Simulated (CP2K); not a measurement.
# C2H6Cl2Si (SMILES CC[SiH](Cl)Cl): GFN1-xTB

Aim: the energy change on altering one bond length of C2H6Cl2Si at GFN1-xTB, from 2 runs. 

The results are computed with CP2K 2026.2.

1 further run of the same task is left out (it didn't finish).

## Step 1: The molecule

C2H6Cl2Si: 11 atoms, total charge 0, spin state singlet. As SMILES, `CC[SiH](Cl)Cl`. The shape comes from a force field and isn't a relaxed structure. This is one conformer, not always the lowest.

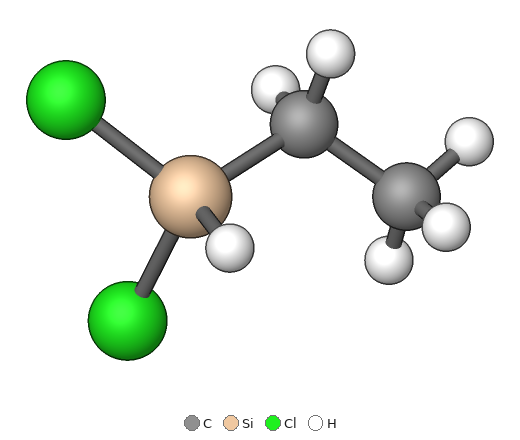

The structure, seen from a chosen angle (carbon grey, silicon light orange, chlorine green, hydrogen white).

## Step 2: A single-point energy at GFN1-xTB

Input file molecule.xyz:

```xyz
11

C      0.725200     1.111800     0.621300
C     -0.522500     0.441500    -0.011700
Si    -0.308900    -1.351700    -0.426300
Cl    -1.924500    -2.127100    -1.192100
Cl     1.140400    -1.584900    -1.890200
H      1.541400     1.166300    -0.064200
H      0.451400     2.203500     0.824400
H      1.016300     0.703800     1.545600
H     -0.801700     0.996600    -0.881500
H     -1.364100     0.538100     0.702000
H      0.112400    -2.155000     0.793200
```

Input file molecule.inp:

```
&GLOBAL
   PROJECT molecule
   RUN_TYPE ENERGY
   PRINT_LEVEL MEDIUM
&END GLOBAL

&FORCE_EVAL
   METHOD QUICKSTEP
   &DFT
      CHARGE 0
      MULTIPLICITY 1
      &QS
         METHOD XTB
         EPS_DEFAULT 1.0E-10
         &XTB
            GFN_TYPE 1
            CHECK_ATOMIC_CHARGES F
         &END XTB
      &END QS
      &POISSON
         PERIODIC NONE
         POISSON_SOLVER ANALYTIC
      &END POISSON
      &SCF
         SCF_GUESS ATOMIC
         EPS_SCF 1.0E-06
         MAX_SCF 40
         &OT ON
            MINIMIZER DIIS
            PRECONDITIONER FULL_ALL
         &END OT
         &OUTER_SCF
            EPS_SCF 1.0E-06
            MAX_SCF 10
         &END OUTER_SCF
      &END SCF
      &PRINT
         &MOMENTS
            PERIODIC F
            REFERENCE COM
            MAX_MOMENT 1
         &END MOMENTS
         &MO_CUBES
            NLUMO 5
            NHOMO -1
            WRITE_CUBE F
         &END MO_CUBES
         &HIRSHFELD OFF
         &END HIRSHFELD
      &END PRINT
   &END DFT
   &SUBSYS
      &CELL
         ABC [angstrom] 15.5 16.4 15.4
         PERIODIC NONE
      &END CELL
      &TOPOLOGY
         COORD_FILE_NAME molecule.xyz
         COORD_FILE_FORMAT XYZ
         &CENTER_COORDINATES
         &END CENTER_COORDINATES
      &END TOPOLOGY
   &END SUBSYS
&END FORCE_EVAL
```

Started as:

```
$ OMP_NUM_THREADS=1 cp2k.psmp -i molecule.inp > molecule.out 2>&1
```

Output:

```text
CP2K| version string:                                       CP2K version 2026.2
[...]
 GLOBAL| Method name                                                        CP2K
[...]
 GLOBAL| Run type                                                         ENERGY
[...]
                             - Atoms:                                         11
[...]
                             - Spherical basis functions:                     47
[...]
 Number of electrons:                                                         32
[...]
     1 OT DIIS     0.15E+00    0.0     0.01053433       -17.9575760887 -1.80E+01
[...]
     7 OT DIIS     0.15E+00    0.0     0.00000078       -17.9611357910 -1.83E-09
  *** SCF run converged in     7 steps ***
[...]
 TB_DIPOLE| Moment [Debye]         -0.65071489       0.49466893       0.81654231
 TB_DIPOLE| Derivative [a.u.]       0.00000000       0.00000000       0.00000000
[...]
 ENERGY| Total FORCE_EVAL ( QS ) energy [hartree]            -17.961135791035993
[...]
```

Wall time 0.38 s (1 thread of Arm Neoverse V1, shared host).

## Step 3: The distorted shape, same level

Input file molecule.xyz:

```xyz
11

C      0.821035     0.729686     0.550212
C     -0.426665     0.059386    -0.082788
Si    -0.213065    -1.733814    -0.497388
Cl    -1.828665    -2.509214    -1.263188
Cl     1.236235    -1.967014    -1.961288
H      1.637235     0.784186    -0.135288
H      0.451400     2.203500     0.824400
H      1.112135     0.321686     1.474512
H     -0.705865     0.614486    -0.952588
H     -1.268265     0.155986     0.630912
H      0.208235    -2.537114     0.722112
```

Input file run.inp:

```
&GLOBAL
  PROJECT_NAME run
  RUN_TYPE ENERGY
  PRINT_LEVEL MEDIUM
&END GLOBAL

&FORCE_EVAL
  METHOD QS
  &DFT
    &QS
      METHOD XTB
      EPS_DEFAULT 1.0E-10
      &XTB
        GFN_TYPE 1
        CHECK_ATOMIC_CHARGES F
      &END XTB
    &END QS
    &POISSON
      PERIODIC NONE
      POISSON_SOLVER ANALYTIC
    &END POISSON
    &SCF
      SCF_GUESS ATOMIC
      EPS_SCF 1.0E-06
      MAX_SCF 40
      &OT
        MINIMIZER DIIS
        PRECONDITIONER FULL_ALL
      &END OT
      &OUTER_SCF
        EPS_SCF 1.0E-06
        MAX_SCF 10
      &END OUTER_SCF
    &END SCF
    &PRINT
      &MOMENTS
        PERIODIC F
        REFERENCE COM
        MAX_MOMENT 1
      &END MOMENTS
      &MO_CUBES
        NLUMO 5
        NHOMO -1
        WRITE_CUBE F
      &END MO_CUBES
      &HIRSHFELD OFF
      &END HIRSHFELD
    &END PRINT
  &END DFT
  &SUBSYS
    &CELL
      ABC 15.5 16.7 15.4
      PERIODIC NONE
    &END CELL
    &TOPOLOGY
      COORD_FILE_NAME molecule.xyz
      COORD_FILE_FORMAT XYZ
      &CENTER_COORDINATES
      &END CENTER_COORDINATES
    &END TOPOLOGY
  &END SUBSYS
&END FORCE_EVAL
```

Started as:

```
$ OMP_NUM_THREADS=1 cp2k.psmp -i run.inp -o run.out
```

Output:

```text
CP2K| version string:                                       CP2K version 2026.2
[...]
 GLOBAL| Method name                                                        CP2K
[...]
 GLOBAL| Run type                                                         ENERGY
[...]
                             - Atoms:                                         11
[...]
                             - Spherical basis functions:                     47
[...]
 Number of electrons:                                                         32
[...]
     1 OT DIIS     0.15E+00    0.0     0.01148196       -17.9035389289 -1.79E+01
[...]
     8 OT DIIS     0.15E+00    0.0     0.00000027       -17.9076869499 -3.84E-10
  *** SCF run converged in     8 steps ***
[...]
 TB_DIPOLE| Moment [Debye]         -0.69811444       0.03625795       0.65706307
 TB_DIPOLE| Derivative [a.u.]       0.00000000       0.00000000       0.00000000
[...]
 ENERGY| Total FORCE_EVAL ( QS ) energy [hartree]            -17.907686949922432
[...]
```

Wall time 0.4 s (1 thread of Arm Neoverse V1, shared host).

## Step 4: What came out

At GFN1-xTB:

| quantity | value |
| --- | --- |
| first shape: total energy | -17.96114 Eh |
| first shape: dipole moment (from atomic charges alone) | 1.16 D |
| first shape: HOMO energy | -11.69 eV |
| first shape: dispersion energy | -12.55 kJ/mol |
| distorted shape: total energy | -17.90769 Eh |
| distorted shape: dipole moment (from atomic charges alone) | 0.96 D |
| distorted shape: HOMO energy | -11.64 eV |
| distorted shape: dispersion energy | -13.29 kJ/mol |
| energy change with the C1–H7 bond stretched from 1.144 to 1.544 Å | 1.454 eV |

What this shows: With the C1–H7 bond stretched from 1.144 to 1.544 Å the energy rises by 1.45 eV (140 kJ/mol). The first shape isn't relaxed at this level, so the change isn't measured from a minimum. The dipole (first shape) comes from point charges on the atoms alone, without atomic dipoles, so it is partial. The dipole (distorted shape) comes from point charges on the atoms alone, without atomic dipoles, so it is partial.
